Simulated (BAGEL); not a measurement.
**KNa (Sodium Potassium): B3LYP/6-31G(d) (density fitting with qzvpp-jkfit, spherical functions)**

What is the energy change on altering one bond length of KNa (Sodium Potassium) at B3LYP/6-31G* (density fitting with qzvpp-jkfit, spherical functions)? 

Program for the calculation: BAGEL 1.2.2.

10 further runs of the same task are left out: 10 set aside as unsound or not needed.

## Step 1: The molecule

KNa: 2 atoms, total charge 0, spin state singlet. SMILES: `[Na][K]`. Geometry: a GFN2-xTB relaxation, a rough one for these elements and not checked as a minimum.

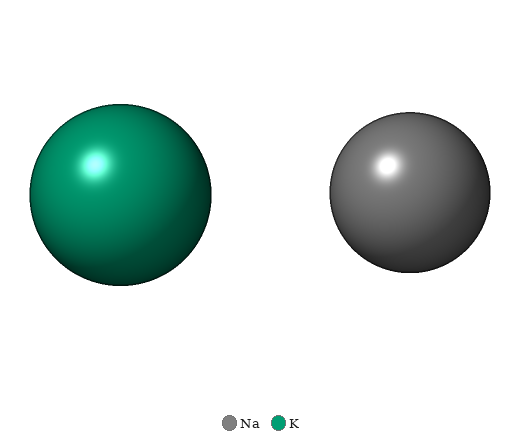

Viewed from a chosen angle; sodium grey, potassium teal.

## Step 2: The energy at B3LYP/6-31G(d) (density fitting with qzvpp-jkfit, spherical functions)

The input, calc.json:

```json
{ "bagel" : [

{
  "title" : "molecule",
  "basis" : "6-31gs.json",
  "df_basis" : "qzvpp-jkfit",
  "angstrom" : true,
  "geometry" : [
    { "atom" : "Na", "xyz" : [    0.000000,    0.000000,    0.000000 ] },
    { "atom" : "K", "xyz" : [    0.000000,    0.000000,    3.047590 ] }
  ]
},
{ "title" : "ks", "xc_func" : "b3lyp" },
{ "title" : "print", "file" : "orbitals.molden", "orbitals" : true }

]}
```

The basis set 6-31G* is read from a file made from the Basis Set Exchange's data (not shown).

The run is started by

```
$ BAGEL_NUM_THREADS=1 BAGEL calc.json > calc.out
```

What it wrote:

```text
* using 1 threads per process

  ===============================================================
  ===============================================================

  *** Geometry ***

  { "atom" : "Na", "xyz" : [      0.000000,      0.000000,      0.000000 ] },
  { "atom" : "K", "xyz" : [      0.000000,      0.000000,      5.759110 ] },

  Number of auxiliary basis functions:      272

  Since a DF basis is specified, we compute 2- and 3-index integrals:
    o Being stored without compression. Storage requirement is 0.005 GB

  Number of basis functions:       50
  Number of electrons      :       30

    * METHOD: MOLECULE                             0.11

  *** Kohn-Sham DFT ***

    * Removing 2167 points whose weight is below 1.00e-10
    * Grid points: 27645

  === Nuclear Repulsion ===
    36.2903267927

       - DIIS with orbital gradients will be used.

  === KS iteration (b3lyp / 6-31gs.json) ===
      0       -751.00780338          0.11028538           0.08
      1       -746.09282540          0.11046837           0.06
      2       -690.81189272          0.11490449           0.05
      3       -747.40066090          0.08180781           0.05
      4       -762.00277049          0.01577477           0.05
      5       -762.14736200          0.00949683           0.05
      6       -762.17886460          0.00488695           0.04
      7       -762.18800751          0.00056726           0.05
      8       -762.18819833          0.00015307           0.05
      9       -762.18820915          0.00002740           0.05
     10       -762.18820965          0.00000246           0.04
     11       -762.18820966          0.00000033           0.05
     12       -762.18820966          0.00000016           0.06
     13       -762.18820966          0.00000001           0.05
     14       -762.18820966          0.00000000           0.05
    * SCF iteration converged.

    * Permanent dipole moment:
           (    0.000000,     0.000000,    -0.946943) a.u.

    * METHOD: KS                                   0.87

    * METHOD: PRINT                                0.00

  ===============================================================
```

It took 1.1 s on 1 thread of Intel Xeon Platinum 8375C at 2.90GHz (Ice Lake), shared host; peak memory 0.11 GiB.

## Step 3: The distorted shape

The input, input.json:

```json
{ "bagel" : [

{
  "title" : "molecule",
  "basis" : "6-31gs.json",
  "df_basis" : "qzvpp-jkfit",
  "angstrom" : true,
  "geometry" : [
    { "atom" : "Na", "xyz" : [       0.000000,       0.000000,      -3.657110 ] },
    { "atom" : "K", "xyz" : [       0.000000,       0.000000,       3.047590 ] }
  ]
},

{ "title" : "ks", "xc_func" : "b3lyp" },

{ "title" : "print", "file" : "orbitals.molden", "orbitals" : true }

]}
```

The basis set 6-31G* is read from a file made from the Basis Set Exchange's data (not shown).

The run is started by

```
$ BAGEL_NUM_THREADS=1 BAGEL input.json > input.out
```

What it wrote:

```text
* using 1 threads per process

  ===============================================================
  ===============================================================

  *** Geometry ***

  { "atom" : "Na", "xyz" : [      0.000000,      0.000000,     -6.910936 ] },
  { "atom" : "K", "xyz" : [      0.000000,      0.000000,      5.759110 ] },

  Number of auxiliary basis functions:      272

  Since a DF basis is specified, we compute 2- and 3-index integrals:
    o Being stored without compression. Storage requirement is 0.005 GB

  Number of basis functions:       50
  Number of electrons      :       30

    * METHOD: MOLECULE                             0.08

  *** Kohn-Sham DFT ***

    * Removing 1113 points whose weight is below 1.00e-10
    * Grid points: 28699

  === Nuclear Repulsion ===
    16.4955981670

       - DIIS with orbital gradients will be used.

  === KS iteration (b3lyp / 6-31gs.json) ===
      0       -708.58971038          0.06861035           0.07
      1       -726.28833426          0.07327448           0.05
      2       -682.63709353          0.09533219           0.05
      3       -760.99667509          0.02889443           0.05
      4       -762.02404633          0.00828555           0.05
      5       -762.06102444          0.00411564           0.05
      6       -762.04250846          0.00460198           0.05
      7       -762.16039542          0.00102853           0.05
      8       -762.14978618          0.00306067           0.05
      9       -762.13977755          0.00391217           0.06
     10       -762.16101956          0.00024997           0.05
     11       -762.16106574          0.00013627           0.07
     12       -762.16107954          0.00007027           0.06
     13       -762.16108054          0.00006265           0.06
     14       -762.16108229          0.00004651           0.05
     15       -762.16108446          0.00000104           0.05
     16       -762.16108446          0.00000012           0.05
     17       -762.16108446          0.00000001           0.05
    * SCF iteration converged.

    * Permanent dipole moment:
           (   -0.000000,    -0.000000,    -1.361100) a.u.

    * METHOD: KS                                   1.04

    * METHOD: PRINT                                0.00

  ===============================================================
```

Wall time 1.3 s (1 thread of Intel Xeon Platinum 8375C at 2.90GHz (Ice Lake), shared host); peak memory 0.11 GiB.

## Step 4: Outcome

Level: B3LYP/6-31G* (density fitting with qzvpp-jkfit, spherical functions).

| quantity | value |
| --- | --- |
| first shape: total energy | -762.18821 Eh |
| first shape: dipole moment | 2.41 D |
| first shape: HOMO energy | -3.29 eV |
| first shape: LUMO energy | -1.36 eV |
| first shape: HOMO–LUMO gap | 1.93 eV |
| distorted shape: total energy | -762.16108 Eh |
| distorted shape: dipole moment | 3.46 D |
| distorted shape: HOMO energy | -2.84 eV |
| distorted shape: LUMO energy | -2.21 eV |
| distorted shape: HOMO–LUMO gap | 0.63 eV |
| energy change with the Na1–K2 bond stretched from 3.048 to 6.705 Å | 0.738 eV |

One bond (distorted shape) is far stretched, which a spin-restricted single reference describes badly; a broken-symmetry solution may lie lower. With the Na1–K2 bond stretched from 3.048 to 6.705 Å the energy rises by 0.74 eV (17.0 kcal/mol). The first shape isn't relaxed at this level, so the change isn't measured from a minimum. A restricted reference can't describe the breaking bond well at this length.
